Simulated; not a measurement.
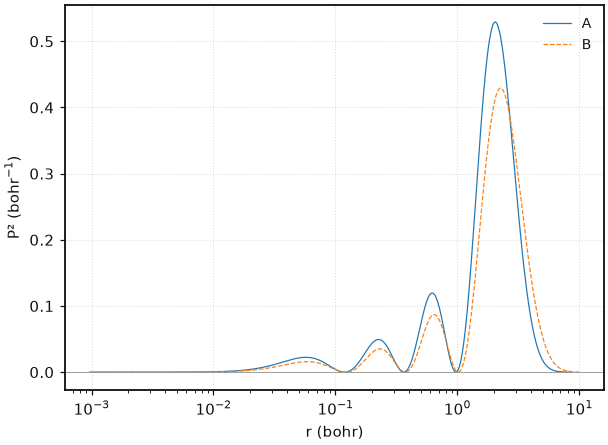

Two nuclei with the same 51 electrons, [Kr] 4d10 5s2 5p3 (5p1/2: 2, 5p3/2: 1), were computed: Sb; Te⁺. All numbers are computed, not measured: Dirac Kohn-Sham, LDA (Slater exchange, Perdew-Wang correlation), spin-unpolarised, spherical densities, finite nucleus (the in-house radial solver).

The plot shows P² of the 5p1/2 orbital in both runs (large components where relativistic).

Which curve belongs to which run?

Answer. A is Te⁺ (⟨r⟩ = 2.41 bohr, eigenvalue −14.4 eV); B is Sb (⟨r⟩ = 2.82 bohr, eigenvalue −5.29 eV). The larger nuclear charge pulls the orbital in.

Timing: two timed runs behind this took 0.16 s of wall time each, on one thread (processor not recorded).
